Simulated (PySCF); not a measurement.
**C4H17NSi3: density, localisation and related maps**

```yaml
atoms:
  - { symbol: C, position_ang: [-3.4448, -0.5472, 0.4787] }
  - { symbol: N, position_ang: [-2.3567, -0.1193, -0.3606] }
  - { symbol: C, position_ang: [-2.5679, 1.1988, -0.8993] }
  - { symbol: Si, position_ang: [-0.7722, -0.7844, -0.2151] }
  - { symbol: C, position_ang: [0.2961, -0.0789, 1.1963] }
  - { symbol: Si, position_ang: [2.0300, -0.8288, 1.3633] }
  - { symbol: C, position_ang: [2.9925, -0.6487, -0.2636] }
  - { symbol: Si, position_ang: [3.1321, 1.1101, -0.9573] }
  - { symbol: H, position_ang: [-3.2652, -1.5629, 0.8199] }
  - { symbol: H, position_ang: [-4.3813, -0.5269, -0.0873] }
  - { symbol: H, position_ang: [-3.5661, 0.1003, 1.3571] }
  - { symbol: H, position_ang: [-1.7522, 1.4555, -1.5701] }
  - { symbol: H, position_ang: [-3.5071, 1.2258, -1.4608] }
  - { symbol: H, position_ang: [-2.6234, 1.9604, -0.1102] }
  - { symbol: H, position_ang: [-0.1443, -0.5078, -1.5114] }
  - { symbol: H, position_ang: [-0.9943, -2.2184, -0.0047] }
  - { symbol: H, position_ang: [-0.2274, -0.2119, 2.1440] }
  - { symbol: H, position_ang: [0.3977, 0.9989, 1.0590] }
  - { symbol: H, position_ang: [2.7622, -0.1417, 2.4417] }
  - { symbol: H, position_ang: [1.9304, -2.2537, 1.7201] }
  - { symbol: H, position_ang: [3.9965, -1.0458, -0.1146] }
  - { symbol: H, position_ang: [2.5243, -1.2835, -1.0158] }
  - { symbol: H, position_ang: [4.0178, 1.1142, -2.1276] }
  - { symbol: H, position_ang: [1.8191, 1.6115, -1.3713] }
  - { symbol: H, position_ang: [3.6932, 2.0084, 0.0561] }
```

Geometry: GFN2-xTB.

These are results of PBE0/pcSseg-1, SCF density, gas phase, non-relativistic in PySCF 2.14.0, not measurements.

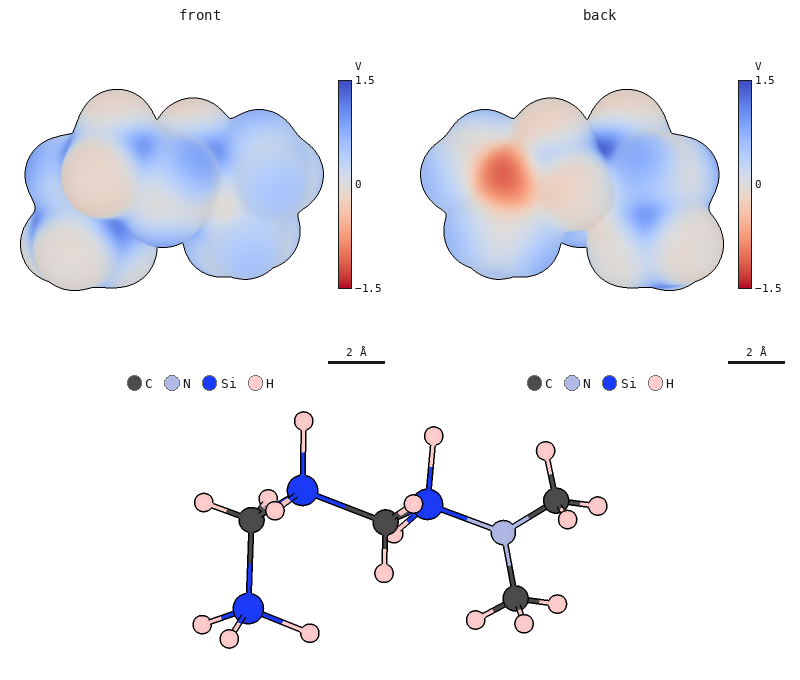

Figure 1. The electrostatic potential painted on the density surface at 0.002 e/bohr³, seen from the front and from behind; red is negative and blue positive. The bare structure is drawn below in the same view.

### Where is the surface potential most negative and most positive?

The most negative region (about −1.0 V) lies over N2, the most positive (about +1.1 V) over Si4, Si6 and Si8. N2 is a likely acceptor of a hydrogen bond.

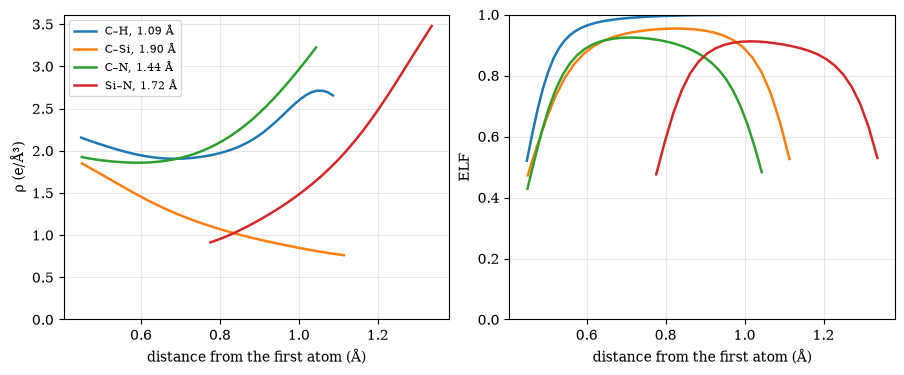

Figure 2. Electron density and ELF along straight lines between neighbouring atoms. The curves leave out the atomic cores.

### What kind of bonding do the profiles show?

C–H (1.09 Å): the density is about 2 e/Å³ at the midpoint; the ELF climbs to about 1 towards the hydrogen, as it does in any bond to H: a covalent bond by its length.
C–Si (1.90 Å): ρ is about 0.9 e/Å³ halfway; the ELF peaks at about 0.95 between the atoms: a covalent bond.
C–N (1.44 Å): ρ at the midpoint is about 1.9 e/Å³; the ELF peaks at about 0.90 between the atoms (a shared electron pair).
Si–N (1.72 Å): ρ at the midpoint is about 1.1 e/Å³; the ELF peaks at about 0.90 between the atoms (a polar covalent bond).

Timing: the PBE0/pcSseg-1 NMR shielding run behind this (25 atoms in its input) took 3.3 min of wall time on one thread of Intel Xeon at 2.5 GHz, with a peak memory of 1.1 GiB. The host was shared with other jobs.
